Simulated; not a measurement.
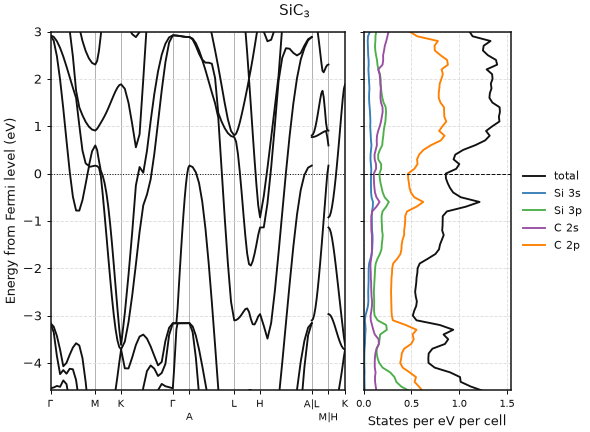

Band structure and density of states. Energies are counted from the Fermi level. The partial curves are projected on Löwdin-orthogonalised atomic shells.

The input:

```
crystal:
  lattice:
    - [2.5190057971, 0.0, 0.0]
    - [-1.2595028986, 2.1815230126, 0.0]
    - [0.0, 0.0, 5.8597157397]
  atoms:
    - { symbol: Si, position: [0.0, 0.0, 0.0] }
    - { symbol: C, position: [0.0, 0.0, 0.6536691145] }
    - { symbol: C, position: [0.0, 0.0, 0.3463308855] }
    - { symbol: C, position: [0.6666666667, 0.3333333333, 0.5] }
basis:
  ecutwfc: 420
kpoints:
  mp_grid: { grid: [24, 24, 8] }
  band_path:
    path:
      - [[0.0, 0.0, 0.0], [0.5, 0.0, 0.0], [0.33333333, 0.33333333, 0.0], [0.0, 0.0, 0.0], [0.0, 0.0, 0.5], [0.5, 0.0, 0.5], [0.33333333, 0.33333333, 0.5], [0.0, 0.0, 0.5]]
      - [[0.5, 0.0, 0.5], [0.5, 0.0, 0.0]]
      - [[0.33333333, 0.33333333, 0.5], [0.33333333, 0.33333333, 0.0]]
    npoints: 14
hamiltonian:
  xc: pbe
scf:
  occupations: { method: gaussian, width: 0.1 }
  n_extra_bands: 10
output:
  forces: true
  stress: true
  eigenvalues: true
  populations: true
  dos: { projected: true, de: 0.02, nscf_kmesh: { grid: [29, 29, 10] } }
  bader: true
  write_density: true
  write_potential: true
  elf: true
  volumetric_format: npy
```

Run as:
```bash
dft run input.yaml --threads 1 --pin off --max-ram 2560MiB --backend cpu --events-out ev --progress --plain --runs-dir out
```

**Does this material conduct, going by its bands?**

A metal: 4 bands cross the Fermi level along this path.

**Which levels at K lie nearest to the Fermi level?**

At K the nearest levels lie 3.62 eV below and 1.89 eV above the Fermi level.

The structure is an invented one, so it need not be a known or stable phase.

Cost: the PBE single point behind this (4 atoms in its input) took 70 s of wall time on one thread of Arm Neoverse V2, with a peak memory of 0.44 GiB. The host was shared, so the time is rough. The program was a development build.
